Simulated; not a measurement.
A series of calculations on BNH₃Cl₃

**1. Relaxation**

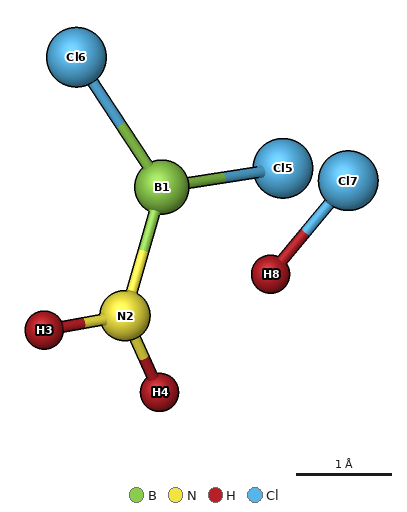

Starting structure of BNH₃Cl₃. The picture is a ball-and-stick view, seen from a free direction.

The run was meant to prepare an end point of a later path (reaction) calculation, from a guessed geometry; whether the relaxed structure still is that end point isn't judged here.

All numbers below come from an electronic-structure code, RKS r2SCAN-D4/def2-SVP.

Input file:
```yaml
crystal:
  periodic: [false, false, false]
  atoms:
    - { symbol: B, position_ang: [-0.004288, -0.151555, 0.243566] }
    - { symbol: "N", position_ang: [0.026239, -0.290142, 1.712174] }
    - { symbol: H, position_ang: [-0.765016, -0.684799, 2.208211] }
    - { symbol: H, position_ang: [0.909302, -0.316072, 2.210043] }
    - { symbol: Cl, position_ang: [1.488314, 0.204189, -0.613627] }
    - { symbol: Cl, position_ang: [-1.508542, -0.456024, -0.612743] }
    - { symbol: Cl, position_ang: [-0.663417, 2.824673, 0.616189] }
    - { symbol: H, position_ang: [-0.460692, 1.906229, 1.562287] }
basis:
  gaussian: { orbitals: def2-SVP }
hamiltonian:
  xc: r2scan
  dispersion: d4
relax:
  f_tol: 0.03
  max_steps: 50
```

Launched with:
```bash
dft run input.yaml --threads 4 --pin off --max-ram 5120MiB --backend cpu --events-out ev --progress --plain --runs-dir out
```

> Where does the relaxation end?

After 7 geometry steps the energy has fallen by 0.203 eV. The largest force component goes from 2.3 to 0.011 eV/Å. Cl7 moves most after the best rigid fit: 0.61 Å. By element the largest moves are Cl 0.61 Å, H 0.26 Å, B 0.18 Å, N 0.16 Å. Some distances before and after: B1–N2 1.475 → 1.406 Å, Cl7–H8 1.334 → 1.302 Å.

The structure at the end:

```xyz
8

B     0.0325   -0.3199    0.1947
N     0.0020   -0.1830    1.5935
H    -0.8147   -0.4475    2.1347
H     0.8539   -0.0786    2.1350
Cl    1.5416   -0.0605   -0.6746
Cl   -1.4452   -0.7206   -0.6751
Cl   -0.7118    3.0464    1.1793
H    -0.4363    1.8001    1.4386
```

The end point in the same view:

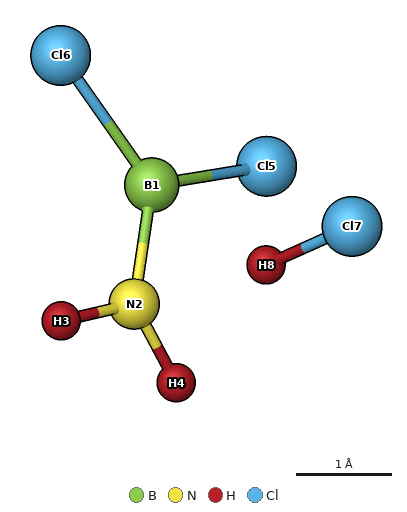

Limits of the set-up: the start holds two separate molecules, 2.3 Å apart at their closest, whose relative position is a soft coordinate.

**2. Relaxation**

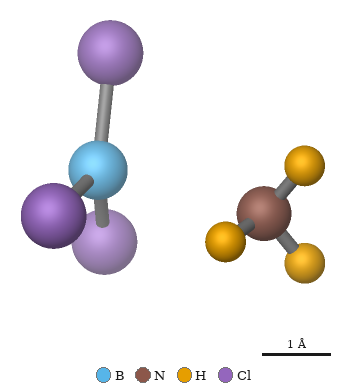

BNH$_{3}$Cl$_{3}$, before the relaxation. The picture is a ball-and-stick view, seen at a tilt.

The run was meant to prepare an end point of a later path (reaction) calculation, from a guessed geometry; whether the relaxed structure still is that end point isn't judged here.

These are results of RKS r2SCAN-D4/def2-SVP, not measurements.

Input
```yaml
crystal:
  periodic: [false, false, false]
  atoms:
    - { symbol: B, position_ang: [-0.14158, 0.574809, -0.523685] }
    - { symbol: "N", position_ang: [-0.067484, 0.041747, 2.160436] }
    - { symbol: H, position_ang: [-0.777526, -0.494546, 2.655125] }
    - { symbol: H, position_ang: [0.813158, -0.087513, 2.653415] }
    - { symbol: Cl, position_ang: [1.465714, 0.06873, -0.978108] }
    - { symbol: Cl, position_ang: [-1.539278, -0.414141, -0.879774] }
    - { symbol: Cl, position_ang: [-0.410428, 2.304653, -0.003188] }
    - { symbol: H, position_ang: [-0.320676, 1.042761, 2.241878] }
basis:
  gaussian: { orbitals: def2-SVP }
hamiltonian:
  xc: r2scan
  dispersion: d4
relax:
  f_tol: 0.03
  max_steps: 50
```

Launched with:
```bash
dft run input.yaml --threads 4 --pin off --max-ram 5120MiB --backend cpu --events-out ev --progress --plain --runs-dir out
```

Question: Predict the outcome.

Answer: The energy falls by 1.081 eV in 10 accepted moves (12 points after the start). The largest force component goes from 0.87 to 0.0083 eV/Å. The line search rejected the trial steps at points 4, 8 of the run, counted from 0. H3 moves most after the best rigid fit: 0.99 Å. By element the largest moves are H 0.99 Å, B 0.68 Å, Cl 0.63 Å, N 0.44 Å. Some distances before and after: B1–N2 2.738 → 1.628 Å, B1–Cl5 1.745 → 1.835 Å, N2–H8 1.036 → 1.025 Å, B1–Cl7 1.826 → 1.835 Å. New bonds form, among them: B1–N2 (2.74 → 1.63 Å). Among the angles between lasting bonds that change: Cl5–B1–Cl6 121.3° → 113.9°, Cl5–B1–Cl7 119.0° → 113.9°, Cl6–B1–Cl7 118.4° → 113.9°.

Final geometry:

```xyz
8

B    -0.1254    0.5268    0.1572
N    -0.1188    0.2166    1.7554
H    -0.1900   -0.7925    1.9192
H     0.7499    0.5591    2.1775
Cl    1.3774   -0.3099   -0.4832
Cl   -1.6966   -0.2025   -0.4491
Cl   -0.0629    2.3573    0.0406
H    -0.9117    0.6815    2.2084
```

After the run, drawn alike:

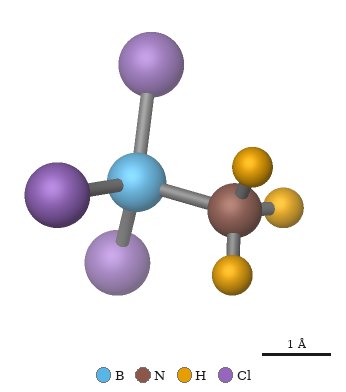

Limits of the set-up: the start holds two separate molecules, 2.6 Å apart at their closest, whose relative position is a soft coordinate.

**3. Path**

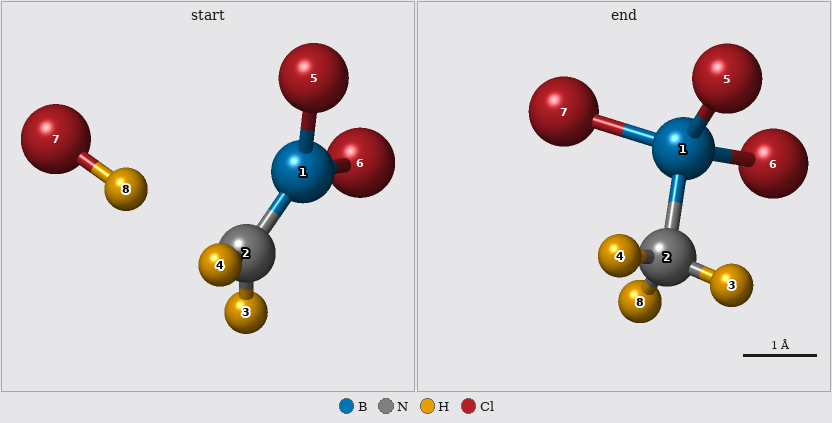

The two relaxed end points of a path for BNH₃Cl₃. The picture is a ball-and-stick view, seen at a tilt.

These are results of RKS r2SCAN-D4/def2-SVP, not measurements.

Settings: 5 movable images; climbing image; force threshold 0.05 eV/Å; iteration limit 60.

Start:
```xyz
8

B     0.0327   -0.3210    0.1958
N     0.0017   -0.1819    1.5944
H    -0.8151   -0.4455    2.1358
H     0.8535   -0.0767    2.1361
Cl    1.5421   -0.0629   -0.6733
Cl   -1.4446   -0.7231   -0.6738
Cl   -0.7119    3.0468    1.1749
H    -0.4365    1.8009    1.4362
```

End:
```xyz
8

B    -0.0991    0.5739    0.1682
N    -0.1479    0.1645    1.7432
H    -0.1933   -0.8545    1.8415
H     0.6914    0.5053    2.2224
Cl    1.4547   -0.1763   -0.4574
Cl   -1.6199   -0.1620   -0.5484
Cl   -0.0907    2.4092    0.1670
H    -0.9732    0.5765    2.1895
```

**What barrier does the band find between them, and by what path?**

The highest point, image 2, lies 60.3 kJ/mol above the start and 122.1 kJ/mol above the end; the end is at −61.8 kJ/mol relative to the start. Breaking: Cl7–H8 (1.30 → 1.57 at the top → 2.87 Å). Forming: B1–Cl7 (3.59 → 2.53 at the top → 1.84 Å), N2–H8 (2.04 → 1.29 at the top → 1.02 Å). The band converged in 15 iterations, with a climbing image at the top.

Energies of the converged images:

```json
{"image": "0", "path (Å)": "0.00", "E (kJ/mol)": "0.0"}
{"image": "1", "path (Å)": "0.58", "E (kJ/mol)": "9.5"}
{"image": "2", "path (Å)": "1.17", "E (kJ/mol)": "60.3"}
{"image": "3", "path (Å)": "1.75", "E (kJ/mol)": "-17.2"}
{"image": "4", "path (Å)": "2.34", "E (kJ/mol)": "-54.6"}
{"image": "5", "path (Å)": "2.92", "E (kJ/mol)": "-58.9"}
{"image": "6", "path (Å)": "3.50", "E (kJ/mol)": "-61.8"}
```

The geometry at the top of the path:

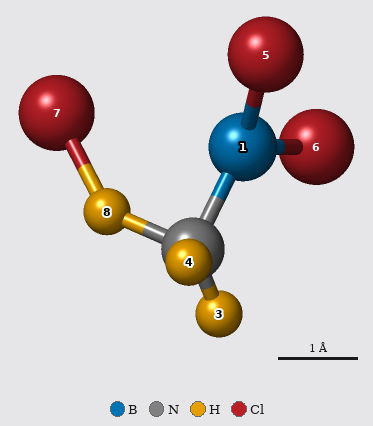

Wall time of the runs: r2SCAN-D4/def2-SVP relaxation (2 runs, 8 atoms), 13 to 19 s each; r2SCAN-D4/def2-SVP vibrational analysis, 35 s; r2SCAN-D4/def2-SVP path search (8 atoms), 1.7 min. They ran on 4 threads of Intel Xeon at 2.6 GHz (Ice Lake). Each time covers all that its run computed. The hosts were shared with other jobs. The program was a development build.
